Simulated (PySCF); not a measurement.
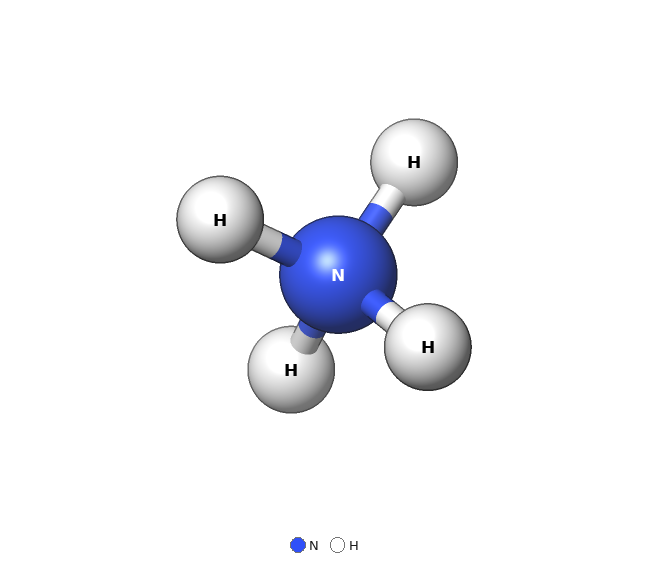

The species has charge +1 and is a spin singlet. The geometry was computed by an optimisation with PBE0-D3(BJ)/def2-TZVP. No frequency run is at hand to confirm it as a minimum. Method: PBE0/pcSseg-2, gas phase (PySCF 2.14.0).

Q: Estimate the LUMO energy (Kohn–Sham orbital).

A: −6.01 eV.

Q: What is the HOMO energy (Kohn–Sham orbital)?

A: −22.79 eV.

Cost: the PBE0/pcSseg-2 NMR shielding run behind this (5 atoms in its input) took 3.2 s of wall time on one thread of Arm Neoverse N1, with a peak memory of 0.34 GiB. The host was shared, so the time is rough.
